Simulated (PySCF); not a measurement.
# Run report: CH₉OPSi₂, core-level calculation

System: CH₉OPSi₂, SMILES [SiH3]OC[SiH2]P.
Method: delta-SCF UKS SCAN, pcX-2 on the ionised atom, pcseg-1 elsewhere, non-relativistic (PySCF 2.14.0).

It belongs to a series of runs on one base structure; here: no relativity. Figures and captions count atoms from 1; the log counts them from 0 in places.

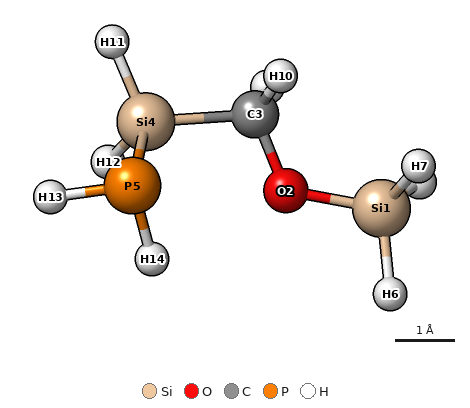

The structure as given in the input (ball-and-stick view, seen at a tilt; atoms are numbered from 1 in the order of the input). Bond lengths as drawn: C–H 1.11 Å, C–O 1.41 Å, C–Si 1.90 Å, H–P 1.43 Å, H–Si 1.49 to 1.50 Å, O–Si 1.67 Å and P–Si 2.26 Å.

## The input
```
{"job": {"kind": "xps", "x2c": false}, "charge": 0, "multiplicity": 1}
Si    -2.425775     0.646474     0.280063
O     -0.900210     0.207483    -0.235754
C     -0.205961    -0.902997     0.295992
Si     1.575391    -0.831165    -0.358858
P      2.338536     1.221133     0.205783
H     -2.767988     1.899694    -0.443081
H     -2.425925     0.873601     1.759383
H     -3.423148    -0.424325    -0.034152
H     -0.689571    -1.857691     0.010995
H     -0.181751    -0.877153     1.404060
H      2.404065    -1.869413     0.330303
H      1.592330    -1.095790    -1.829967
H      3.520370     1.126036    -0.592077
H      1.579734     1.867049    -0.816071
```

The first line tells a small driver script what to run in PySCF; the rest is the geometry in Å.

Run on 1 CPU thread, shared host.

Run as:
```bash
OMP_NUM_THREADS=1 python <driver script> task.json out
```

## Output
```
ground state, core basis on atom 0 (Si), 169 functions
  cycle   1  E = -1038.96681833  |g| = 6.87e-01
  cycle   2  E = -1038.70474719  |g| = 1.29e+00
  cycle   3  E = -1039.04350785  |g| = 1.50e-01
  cycle   4  E = -1039.04733844  |g| = 6.08e-02
  cycle   5  E = -1039.04846124  |g| = 1.50e-02
  cycle   6  E = -1039.04853422  |g| = 2.73e-03
  cycle   7  E = -1039.04853654  |g| = 1.37e-03
  cycle   8  E = -1039.04853834  |g| = 3.18e-04
  E(ground) = -1039.09941174 Eh
hole in Si 1s of atom 0
  cycle   1  E = -970.27054648  |g| = 4.32e+00
  cycle   2  E = -969.00067279  |g| = 2.37e+00
[... 97 cycles left out ...]
  cycle   2  E = -1031.75630715  |g| = 1.73e+00
  cycle   3  E = -1033.67936633  |g| = 7.36e-01
  cycle   4  E = -1033.98137856  |g| = 2.13e-01
  cycle   5  E = -1033.99987812  |g| = 1.58e-01
  cycle   6  E = -1034.00966466  |g| = 3.67e-02
  cycle   7  E = -1034.01021935  |g| = 1.68e-02
  cycle   8  E = -1034.01036838  |g| = 3.29e-03
  cycle   9  E = -1034.01037561  |g| = 1.49e-03
  cycle  10  E = -1034.01037698  |g| = 5.28e-04
  cycle  11  E = -1034.01037662  |g| = 1.72e-04
  E(ion) = -1034.08442797 Eh   <S^2> = 0.7539   hole on atom = 1.002   binding energy = 136.424 eV
  2p3/2 = 136.195 eV   2p1/2 = 137.074 eV
```

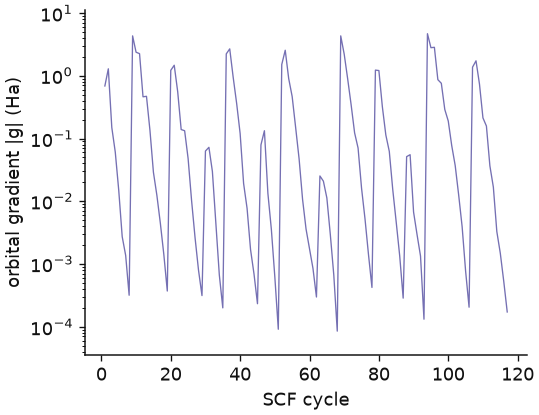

Convergence of the self-consistent field: orbital gradient |g| against the SCF cycle. All cycles printed in the log are drawn one after another.

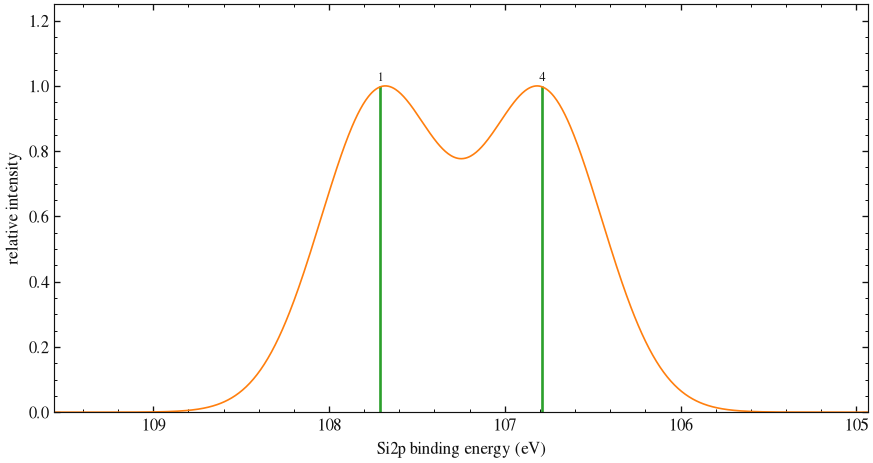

Si2p binding energies by ΔSCF of the atoms computed, labelled by atom number, with a Gaussian envelope of 0.8 eV full width. They run from 106.79 eV (atom 4) to 107.71 eV (atom 1).

## Summary

| quantity | value |
| --- | --- |
| outcome | converged |
| wall time | 57 s |
| peak memory | 0.76 GiB |
